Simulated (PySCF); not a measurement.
## Electronic structure of C₃H₇AlN₂O in real space

Input file:

```
{"job": {"kind": "uv", "xc": "B3LYP", "basis": "def2-SVPD", "nstates": 8, "ntriplets": 3}, "charge": 0, "multiplicity": 1}
N     -1.461587     0.300645     0.399285
C     -1.516948    -0.986724     0.049870
O     -2.349112    -1.777392     0.404175
C     -0.400979    -1.429227    -0.961476
C      0.818186    -0.791085    -0.648179
N      1.749811    -0.201556    -0.315392
Al     1.818388     1.578831     0.589944
H     -0.706063     0.929129     0.150872
H     -2.133367     0.629535     1.076010
H     -0.729648    -1.145546    -1.965019
H     -0.313074    -2.517027    -0.910220
H      1.170572     1.109510     1.947440
H      0.750161     2.283483    -0.370015
H      3.302982     2.016951     0.520581
```

Run with:

```sh
OMP_NUM_THREADS=1 python probes_run.py task.json out
```

Geometry: GFN2-xTB.

Computed with B3LYP/def2-SVPD, SCF density, gas phase in PySCF 2.14.0.

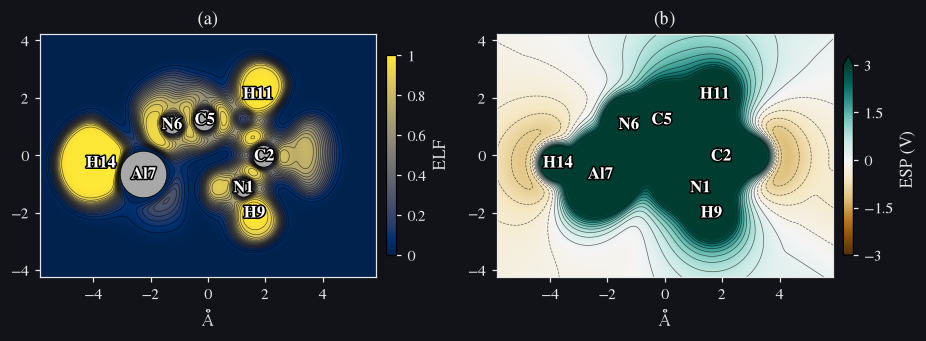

Figure 1. (a) ELF; (b) electrostatic potential on the plane of atoms N6, Al7 and H14. Grey discs cover the atomic cores in the ELF map.

Question: Interpret the plot.

Answer:
- Atoms in the plane: N, C, Al and H.
- C–N (1.15 Å): the ELF peaks at about 0.85 between the atoms; a short, multiple covalent bond.
- Al–N (2.00 Å): the ELF peaks at about 0.90 in the valence shell of N, 0.7 Å from its nucleus, and is about 0.55 at the midpoint.
- N–H (1.01 Å): the ELF climbs to about 1 towards the hydrogen, as it does in any bond to H; an ordinary covalent bond to hydrogen.
- C–N (1.34 Å): the ELF peaks at about 0.90 between the atoms, as expected for a covalent bond.
- The ELF also peaks beside O3, away from the bonds: lone-pair regions.
- In this plane, outside the dense part of the molecule, the potential is most negative (−1.2 V) near O3, which lies off the plane.

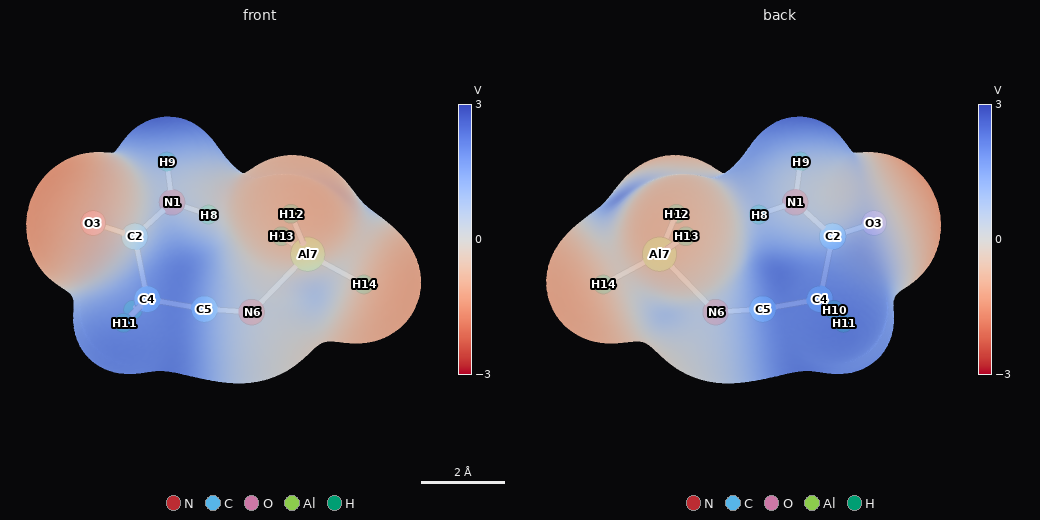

Figure 2. The electrostatic potential painted on the density surface at 0.002 e/bohr³, seen from the front and from behind; red is negative and blue positive.

Question: Where is the surface potential most negative and most positive?

Answer: The most negative region (about −1.4 V) lies over O3, the most positive (about +2.3 V) over H9. O3 is a likely acceptor of a hydrogen bond.

Question: What dipole moment does the calculation give?

Answer: Its dipole moment is 3.59 D.

The TDDFT B3LYP/def2-SVPD run behind this (14 atoms in its input) took 65 s on one thread of Intel Xeon at 2.7 GHz, with a peak memory of 0.82 GiB. The host was shared, so the time is rough.
